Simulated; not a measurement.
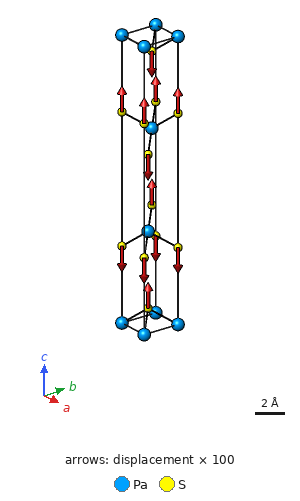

This is a relaxation of a crystal of PaS$_{2}$ (built on the CdCl2 type) (coarse preliminary run). The starting structure is drawn; red arrows show the displacements (the part carried along by the change of the cell is left out), magnified 100 times.

A ball-and-stick model of the conventional cell (3 times the calculation's cell), seen slightly off an axis. Lengths and directions refer to the drawn axes.

Case: volume 31.885 Å^3/atom.

These are results of an electronic-structure code, DFT PBEsol, scalar-relativistic, plane waves, PAW, not measurements.

The input:
```yaml
crystal:
  lattice:
    - [1.9927080422, 1.1504905245, 6.9539472634]
    - [-1.9927080422, 1.1504905245, 6.9539472634]
    - [0.0, -2.3009810491, 6.9539472634]
  atoms:
    - { symbol: Pa, position: [0.0, 0.0, 0.0], spin: 0.79 }
    - { symbol: S, position: [0.2671031951, 0.2671031951, 0.2671031951] }
    - { symbol: S, position: [0.7328968049, 0.7328968049, 0.7328968049] }
basis:
  ecutwfc: 420
  ecutrho_ratio: 4
kpoints:
  mp_grid: { grid: [6, 6, 6] }
hamiltonian:
  xc: pbesol
scf:
  occupations: { method: gaussian, width: 0.05 }
output:
  forces: true
  stress: true
  eigenvalues: true
  populations: true
magnetization:
  spin_polarized: true
relax:
  f_tol: 0.01
  max_steps: 40
  cell: { stress_tol: 0.1, fix: [volume] }
```

Q: Atoms of which element are displaced furthest, and by how much?

A: Sulfur: up to 0.019 Å, against 0.000 Å for protactinium.

Q: What happened in the run?

A: The largest moves relative to the cell, 0.019 Å, are those of S2 and S3. S2 goes along −c. Pa stays in place. The drawn cell changes at constant volume: a = b 3.985 → 4.003 Å (+0.5 %), c 20.862 → 20.675 Å (−0.9 %). Near-neighbour distances that change, for instance: Pa1–S2 2.684 → 2.696 Å. The space group stays R-3m (No. 166). The energy falls by 1.3 meV per atom in 2 accepted moves (4 points after the start). Largest force component: 0.14 eV/Å at the start, 0.0054 eV/Å at the end. The pressure goes from 0.71 to −0.23 GPa. The line search rejected the trial step at point 1 of the run, counted from 0. At 1 point the geometry stayed and the basis and grid were re-selected for the new cell (energy shift of less than 0.05 meV per atom at most each time). The run took of the order of 100 core-seconds on a shared host.
